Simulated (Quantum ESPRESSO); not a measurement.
# AlN(11-20): a series in the number of layers, part 10 of 13

Aim: how the results for AlN(11-20) change with the number of layers.

Quantum ESPRESSO 7.5; plane-wave DFT, PBE, GBRV ultrasoft pseudopotentials.

So far. Step 17 (Relaxation with pw.x, 5 layers): The relaxation lowers the energy by 78 meV an atom.

## (21) Relaxing the ions, 6 layers

System of this step: AlN(11-20), 6 layers. The cell holds 24 atoms: 12 Al and 12 N. Its edges and angles: a = 5.424 Å, b = 5.023 Å, c = 23.839 Å, α = 90.0°, β = 90.0°, γ = 90.0°. It derives from AlN. Vacuum lies along c.

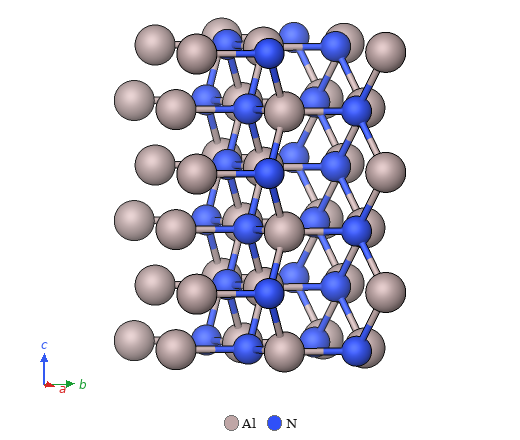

The cell of this step (aluminium light grey, nitrogen blue). 2×1×1 cells are drawn. Some periodic images of atoms are drawn too.

m3.relax.in reads:

```
&control
  prefix = 'm3.relax'
  outdir = './out'
  pseudo_dir = './pseudo'
  nstep = 90
  forc_conv_thr = 6e-05
  calculation = 'relax'
  etot_conv_thr = 1e-07
/
&system
  ibrav = 0
  nat = 24
  ntyp = 2
  ecutwfc = 40
  ecutrho = 200
  occupations = 'fixed'
/
&electrons
  conv_thr = 1e-10
  mixing_beta = 0.4
  electron_maxstep = 120
/
&ions
/
ATOMIC_SPECIES
  Al  26.9815  al_pbe_v1.uspp.F.UPF
  N   14.0070  n_pbe_v1.2.uspp.F.UPF
CELL_PARAMETERS angstrom
  5.42440360500000 0.00000000000000 0.00000000000000
  0.00000000000000 5.02318495200000 0.00000000000000
  0.00000000000000 0.00000000000000 23.83892592563099
ATOMIC_POSITIONS crystal
  Al  0.333333333300 0.000000000000 0.335781741868
  Al  0.666666666700 0.500000000000 0.335781741868
  N   0.333333333300 0.382000000000 0.335781741868
  N   0.666666666700 0.882000000000 0.335781741868
  Al  0.833333333300 0.000000000000 0.401469045121
  Al  0.166666666700 0.500000000000 0.401469045121
  N   0.833333333300 0.382000000000 0.401469045121
  N   0.166666666700 0.882000000000 0.401469045121
  Al  0.333333333300 0.000000000000 0.467156348374
  Al  0.666666666700 0.500000000000 0.467156348374
  N   0.333333333300 0.382000000000 0.467156348374
  N   0.666666666700 0.882000000000 0.467156348374
  Al  0.833333333300 0.000000000000 0.532843651626
  Al  0.166666666700 0.500000000000 0.532843651626
  N   0.833333333300 0.382000000000 0.532843651626
  N   0.166666666700 0.882000000000 0.532843651626
  Al  0.333333333300 0.000000000000 0.598530954879
  Al  0.666666666700 0.500000000000 0.598530954879
  N   0.333333333300 0.382000000000 0.598530954879
  N   0.666666666700 0.882000000000 0.598530954879
  Al  0.833333333300 0.000000000000 0.664218258132
  Al  0.166666666700 0.500000000000 0.664218258132
  N   0.833333333300 0.382000000000 0.664218258132
  N   0.166666666700 0.882000000000 0.664218258132
K_POINTS automatic
  4 4 1 0 0 0
```

Command:

```
$ OMP_NUM_THREADS=1 mpirun -n 4 pw.x -nk 1 -in m3.relax.in > m3.relax.out
```

Output:

```text
[banner, memory and clock lines left out]
Program PWSCF v.7.5 starts
[...]
Message from routine setup:
[...]
number of electrons       =        96.00
     number of Kohn-Sham states=           48
     kinetic-energy cutoff     =      40.0000  Ry
     charge density cutoff     =     200.0000  Ry
[...]
number of k points=     9
[...]
Dense  grid:   209515 G-vectors     FFT dimensions: (  48,  48, 216)
[...]
negative rho (up, down):  4.644E-04 0.000E+00
     Starting wfcs are   96 randomized atomic wfcs
[...]
negative rho (up, down):  4.987E-04 0.000E+00
[...]
estimated scf accuracy    <       8.88559721 Ry
[...]
negative rho (up, down):  7.528E-04 0.000E+00
[...]
estimated scf accuracy    <       0.36053387 Ry
[...]
negative rho (up, down):  9.564E-04 0.000E+00
[...]
estimated scf accuracy    <       0.13361856 Ry
[...]
negative rho (up, down):  1.083E-03 0.000E+00
[...]
estimated scf accuracy    <       0.06706502 Ry
[...]
negative rho (up, down):  1.222E-03 0.000E+00
[...]
estimated scf accuracy    <       0.02572515 Ry
[...]
negative rho (up, down):  1.237E-03 0.000E+00
[...]
estimated scf accuracy    <       0.01252430 Ry
[...]
negative rho (up, down):  1.240E-03 0.000E+00
[...]
estimated scf accuracy    <       0.00273739 Ry
[...]
negative rho (up, down):  1.256E-03 0.000E+00
[...]
estimated scf accuracy    <       0.00002058 Ry
[...]
negative rho (up, down):  1.269E-03 0.000E+00
[...]
estimated scf accuracy    <       0.00013042 Ry
[...]
negative rho (up, down):  1.276E-03 0.000E+00
[...]
estimated scf accuracy    <       0.00003198 Ry
[...]
negative rho (up, down):  1.280E-03 0.000E+00
[...]
estimated scf accuracy    <       0.00000029 Ry
[...]
negative rho (up, down):  1.281E-03 0.000E+00
[...]
estimated scf accuracy    <       0.00000090 Ry
[...]
negative rho (up, down):  1.283E-03 0.000E+00
[...]
estimated scf accuracy    <          7.6E-09 Ry
[...]
negative rho (up, down):  1.283E-03 0.000E+00
[...]
estimated scf accuracy    <       0.00000009 Ry
[...]
negative rho (up, down):  1.284E-03 0.000E+00
[...]
estimated scf accuracy    <          1.8E-09 Ry
[...]
negative rho (up, down):  1.284E-03 0.000E+00
[...]
estimated scf accuracy    <          6.4E-10 Ry
[...]
negative rho (up, down):  1.284E-03 0.000E+00
[...]
highest occupied level (ev):    -0.2250
!    total energy              =    -323.94356850 Ry
     estimated scf accuracy    <          1.5E-11 Ry
[...]
one-electron contribution =   -3311.99955984 Ry
     hartree contribution      =    1691.14478223 Ry
     xc contribution           =    -117.41654209 Ry
     ewald contribution        =    1414.32775119 Ry
     convergence has been achieved in  17 iterations
     negative rho (up, down):  1.284E-03 0.000E+00
[...]
Total force =     0.228835     Total SCF correction =     0.000008
[...]
negative rho (up, down):  1.466E-03 0.000E+00
[...]
negative rho (up, down):  1.376E-03 0.000E+00
[...]
estimated scf accuracy    <       0.00784740 Ry
[...]
negative rho (up, down):  1.347E-03 0.000E+00
[...]
estimated scf accuracy    <       0.00205736 Ry
[...]
negative rho (up, down):  1.314E-03 0.000E+00
[...]
estimated scf accuracy    <       0.00020471 Ry
[...]
negative rho (up, down):  1.302E-03 0.000E+00
[...]
estimated scf accuracy    <       0.00010966 Ry
[...]
negative rho (up, down):  1.293E-03 0.000E+00
[...]
estimated scf accuracy    <       0.00001592 Ry
[...]
negative rho (up, down):  1.292E-03 0.000E+00
[...]
estimated scf accuracy    <       0.00003415 Ry
[...]
negative rho (up, down):  1.292E-03 0.000E+00
[...]
estimated scf accuracy    <       0.00000018 Ry
[...]
negative rho (up, down):  1.292E-03 0.000E+00
[...]
estimated scf accuracy    <       0.00000006 Ry
[...]
negative rho (up, down):  1.292E-03 0.000E+00
[...]
estimated scf accuracy    <       0.00000003 Ry
[...]
negative rho (up, down):  1.293E-03 0.000E+00
[...]
estimated scf accuracy    <          8.3E-09 Ry
[...]
negative rho (up, down):  1.293E-03 0.000E+00
[...]
estimated scf accuracy    <          3.4E-10 Ry
[...]
negative rho (up, down):  1.293E-03 0.000E+00
[...]
estimated scf accuracy    <          2.4E-10 Ry
[...]
negative rho (up, down):  1.293E-03 0.000E+00
[...]
highest occupied level (ev):    -0.3222
!    total energy              =    -323.98964215 Ry
     estimated scf accuracy    <          6.2E-11 Ry
[...]
one-electron contribution =   -3311.89811730 Ry
     hartree contribution      =    1690.93973009 Ry
     xc contribution           =    -117.54771540 Ry
     ewald contribution        =    1414.51646046 Ry
     convergence has been achieved in  13 iterations
     negative rho (up, down):  1.293E-03 0.000E+00
[...]
Total force =     0.173785     Total SCF correction =     0.000010
[...]
negative rho (up, down):  1.620E-03 0.000E+00
[...]
negative rho (up, down):  1.412E-03 0.000E+00
[...]
estimated scf accuracy    <       0.00753461 Ry
[...]
negative rho (up, down):  1.349E-03 0.000E+00
[...]
estimated scf accuracy    <       0.00194229 Ry
[...]
negative rho (up, down):  1.304E-03 0.000E+00
[...]
estimated scf accuracy    <       0.00021080 Ry
[...]
negative rho (up, down):  1.289E-03 0.000E+00
[...]
estimated scf accuracy    <       0.00009391 Ry
[...]
negative rho (up, down):  1.282E-03 0.000E+00
[...]
estimated scf accuracy    <       0.00001221 Ry
[...]
negative rho (up, down):  1.281E-03 0.000E+00
[...]
estimated scf accuracy    <       0.00002316 Ry
[...]
negative rho (up, down):  1.281E-03 0.000E+00
[...]
estimated scf accuracy    <       0.00000069 Ry
[...]
negative rho (up, down):  1.281E-03 0.000E+00
[...]
estimated scf accuracy    <       0.00000007 Ry
[...]
negative rho (up, down):  1.281E-03 0.000E+00
[...]
estimated scf accuracy    <       0.00000002 Ry
[...]
negative rho (up, down):  1.281E-03 0.000E+00
[...]
estimated scf accuracy    <          2.0E-09 Ry
[...]
negative rho (up, down):  1.281E-03 0.000E+00
[...]
estimated scf accuracy    <          1.6E-09 Ry
[...]
negative rho (up, down):  1.282E-03 0.000E+00
[...]
estimated scf accuracy    <          3.5E-10 Ry
[...]
negative rho (up, down):  1.282E-03 0.000E+00
[...]
estimated scf accuracy    <          1.6E-10 Ry
[...]
!    total energy              =    -324.04891644 Ry
     estimated scf accuracy    <          5.1E-12 Ry
[...]
one-electron contribution =   -3317.23821748 Ry
     hartree contribution      =    1693.06840406 Ry
     xc contribution           =    -117.88983982 Ry
     ewald contribution        =    1418.01073680 Ry
     convergence has been achieved in  14 iterations
     negative rho (up, down):  1.334E-03 0.000E+00
[...]
Total force =     0.055164     Total SCF correction =     0.000003
[...]
negative rho (up, down):  1.495E-03 0.000E+00
[...]
negative rho (up, down):  1.423E-03 0.000E+00
[...]
estimated scf accuracy    <       0.00090106 Ry
[...]
negative rho (up, down):  1.401E-03 0.000E+00
[...]
estimated scf accuracy    <       0.00023569 Ry
[...]
negative rho (up, down):  1.380E-03 0.000E+00
[...]
estimated scf accuracy    <       0.00004280 Ry
[...]
negative rho (up, down):  1.373E-03 0.000E+00
[...]
estimated scf accuracy    <       0.00001590 Ry
[...]
negative rho (up, down):  1.371E-03 0.000E+00
[...]
estimated scf accuracy    <       0.00000103 Ry
[...]
negative rho (up, down):  1.370E-03 0.000E+00
[...]
estimated scf accuracy    <       0.00000154 Ry
[...]
negative rho (up, down):  1.370E-03 0.000E+00
[...]
estimated scf accuracy    <       0.00000079 Ry
[...]
negative rho (up, down):  1.370E-03 0.000E+00
[...]
estimated scf accuracy    <       0.00000006 Ry
[...]
negative rho (up, down):  1.370E-03 0.000E+00
[...]
estimated scf accuracy    <       0.00000014 Ry
[...]
negative rho (up, down):  1.370E-03 0.000E+00
[...]
estimated scf accuracy    <       0.00000002 Ry
[...]
negative rho (up, down):  1.370E-03 0.000E+00
[...]
estimated scf accuracy    <          1.8E-09 Ry
[...]
negative rho (up, down):  1.370E-03 0.000E+00
[...]
estimated scf accuracy    <          1.7E-10 Ry
[...]
negative rho (up, down):  1.370E-03 0.000E+00
[...]
highest occupied level (ev):    -0.7121
!    total energy              =    -324.05277340 Ry
     estimated scf accuracy    <          5.3E-12 Ry
[...]
one-electron contribution =   -3320.36596529 Ry
     hartree contribution      =    1694.42532598 Ry
     xc contribution           =    -117.94818321 Ry
     ewald contribution        =    1419.83604911 Ry
     convergence has been achieved in  13 iterations
     negative rho (up, down):  1.370E-03 0.000E+00
[...]
Total force =     0.041024     Total SCF correction =     0.000004
[...]
negative rho (up, down):  1.506E-03 0.000E+00
[...]
negative rho (up, down):  1.437E-03 0.000E+00
[...]
estimated scf accuracy    <       0.00072703 Ry
[...]
negative rho (up, down):  1.410E-03 0.000E+00
[...]
estimated scf accuracy    <       0.00012060 Ry
[...]
negative rho (up, down):  1.401E-03 0.000E+00
[...]
estimated scf accuracy    <       0.00001992 Ry
[...]
negative rho (up, down):  1.396E-03 0.000E+00
[...]
estimated scf accuracy    <       0.00000397 Ry
[...]
negative rho (up, down):  1.395E-03 0.000E+00
[...]
estimated scf accuracy    <       0.00000066 Ry
[...]
negative rho (up, down):  1.395E-03 0.000E+00
[...]
estimated scf accuracy    <       0.00000008 Ry
[...]
negative rho (up, down):  1.395E-03 0.000E+00
[...]
estimated scf accuracy    <       0.00000003 Ry
[...]
negative rho (up, down):  1.395E-03 0.000E+00
[...]
estimated scf accuracy    <          2.8E-09 Ry
[...]
negative rho (up, down):  1.395E-03 0.000E+00
[...]
estimated scf accuracy    <          1.8E-09 Ry
[...]
negative rho (up, down):  1.395E-03 0.000E+00
[...]
estimated scf accuracy    <          1.9E-10 Ry
[...]
negative rho (up, down):  1.395E-03 0.000E+00
[...]
highest occupied level (ev):    -0.7564
!    total energy              =    -324.05505054 Ry
     estimated scf accuracy    <          9.4E-12 Ry
[...]
one-electron contribution =   -3324.86418311 Ry
     hartree contribution      =    1696.50229307 Ry
     xc contribution           =    -117.97822673 Ry
     ewald contribution        =    1422.28506623 Ry
     convergence has been achieved in  11 iterations
     negative rho (up, down):  1.395E-03 0.000E+00
[...]
Total force =     0.028235     Total SCF correction =     0.000005
[...]
negative rho (up, down):  1.447E-03 0.000E+00
[...]
negative rho (up, down):  1.422E-03 0.000E+00
[...]
estimated scf accuracy    <       0.00057322 Ry
[...]
negative rho (up, down):  1.410E-03 0.000E+00
[...]
estimated scf accuracy    <       0.00008720 Ry
[...]
negative rho (up, down):  1.407E-03 0.000E+00
[...]
estimated scf accuracy    <       0.00000809 Ry
[...]
negative rho (up, down):  1.405E-03 0.000E+00
[...]
estimated scf accuracy    <       0.00000169 Ry
[...]
negative rho (up, down):  1.405E-03 0.000E+00
[...]
estimated scf accuracy    <       0.00000032 Ry
[...]
negative rho (up, down):  1.405E-03 0.000E+00
[...]
estimated scf accuracy    <       0.00000004 Ry
[...]
negative rho (up, down):  1.405E-03 0.000E+00
[...]
estimated scf accuracy    <       0.00000001 Ry
[...]
negative rho (up, down):  1.405E-03 0.000E+00
[...]
estimated scf accuracy    <          9.1E-10 Ry
[...]
negative rho (up, down):  1.405E-03 0.000E+00
[...]
estimated scf accuracy    <          1.4E-09 Ry
[...]
negative rho (up, down):  1.406E-03 0.000E+00
[...]
estimated scf accuracy    <          1.2E-09 Ry
[...]
negative rho (up, down):  1.406E-03 0.000E+00
[...]
estimated scf accuracy    <          1.9E-10 Ry
[...]
negative rho (up, down):  1.406E-03 0.000E+00
[...]
negative rho (up, down):  1.425E-03 0.000E+00
[...]
estimated scf accuracy    <       0.00000852 Ry
[...]
negative rho (up, down):  1.425E-03 0.000E+00
[...]
estimated scf accuracy    <       0.00000096 Ry
[...]
negative rho (up, down):  1.424E-03 0.000E+00
[...]
estimated scf accuracy    <       0.00000017 Ry
[...]
negative rho (up, down):  1.424E-03 0.000E+00
[...]
estimated scf accuracy    <       0.00000002 Ry
[...]
negative rho (up, down):  1.424E-03 0.000E+00
[...]
estimated scf accuracy    <          5.1E-09 Ry
[...]
negative rho (up, down):  1.424E-03 0.000E+00
[...]
estimated scf accuracy    <          3.3E-10 Ry
[...]
negative rho (up, down):  1.424E-03 0.000E+00
[...]
estimated scf accuracy    <          3.1E-11 Ry
[...]
negative rho (up, down):  1.424E-03 0.000E+00
[...]
highest occupied level (ev):    -0.7559
!    total energy              =    -324.05794849 Ry
     estimated scf accuracy    <          4.1E-12 Ry
[...]
one-electron contribution =   -3357.27314037 Ry
     hartree contribution      =    1712.60793198 Ry
     xc contribution           =    -118.05639855 Ry
     ewald contribution        =    1438.66365845 Ry
     convergence has been achieved in   8 iterations
     negative rho (up, down):  1.424E-03 0.000E+00
[...]
Total force =     0.001931     Total SCF correction =     0.000003
[...]
negative rho (up, down):  1.425E-03 0.000E+00
[...]
negative rho (up, down):  1.424E-03 0.000E+00
[...]
estimated scf accuracy    <       0.00000490 Ry
[...]
negative rho (up, down):  1.424E-03 0.000E+00
[...]
estimated scf accuracy    <       0.00000052 Ry
[...]
negative rho (up, down):  1.423E-03 0.000E+00
[...]
estimated scf accuracy    <       0.00000010 Ry
[...]
negative rho (up, down):  1.423E-03 0.000E+00
[...]
estimated scf accuracy    <       0.00000001 Ry
[...]
negative rho (up, down):  1.423E-03 0.000E+00
[...]
estimated scf accuracy    <          3.0E-09 Ry
[...]
negative rho (up, down):  1.423E-03 0.000E+00
[...]
estimated scf accuracy    <          2.9E-10 Ry
[...]
negative rho (up, down):  1.423E-03 0.000E+00
[...]
estimated scf accuracy    <          1.7E-11 Ry
[...]
negative rho (up, down):  1.423E-03 0.000E+00
[...]
```

Wall time 25 min (4 MPI ranks of Arm Neoverse V1, shared host); peak memory 0.77 GiB; 1.7 h of CPU time.

Step by step (22 of 23):

```tsv
step	energy less that of the first step (eV)	largest force (eV/Å)
1	0.0000	2.4929
2	-0.6269	1.9576
3	-1.1005	1.3327
4	-1.4333	0.5195
5	-1.4858	0.3271
6	-1.5168	0.2022
7	-1.5327	0.1600
8	-1.5414	0.1031
9	-1.5467	0.0960
10	-1.5508	0.0871
11	-1.5537	0.0672
13	-1.5556	0.0287
14	-1.5559	0.0224
15	-1.5561	0.0190
16	-1.5562	0.0143
17	-1.5563	0.0120
18	-1.5563	0.0096
19	-1.5564	0.0065
20	-1.5564	0.0048
21	-1.5564	0.0029
22	-1.5564	0.0016
23	-1.5564	0.0013
```

The atoms that moved most (Å):

```tsv
atom	dx	dy	dz	length
Al1	0.168	0.095	0.197	0.276
Al22	-0.168	0.095	-0.197	0.276
Al21	0.168	0.095	-0.197	0.276
Al2	-0.168	0.095	0.197	0.276
Al6	-0.012	-0.015	-0.052	0.055
Al5	0.012	-0.015	-0.052	0.055
Al17	0.012	-0.015	0.052	0.055
Al18	-0.012	-0.015	0.052	0.055
```

The relaxation lowers the energy by 65 meV an atom.

This step gave:

```
free energy                    : -4409.0332 eV
valence top, on the run's zero : -0.7542 eV
```

(Continued in part 11 of 13.)

[Logs are printed without paths, hosts, clocks, repeated set-up lines and the standing remarks that a program may print on its own settings, such as how far it seeks lower states.]

[Hosts, paths, dates, database ids (printed as entryN), source tags and the programs' standing remarks are cut or masked in the printed files.]

[Maps of the electrostatic potential energy from the unnamed code leave out the sawtooth potential of an applied field or a dipole correction, so their vacuum need not be flat; planar profiles and work functions include it.]
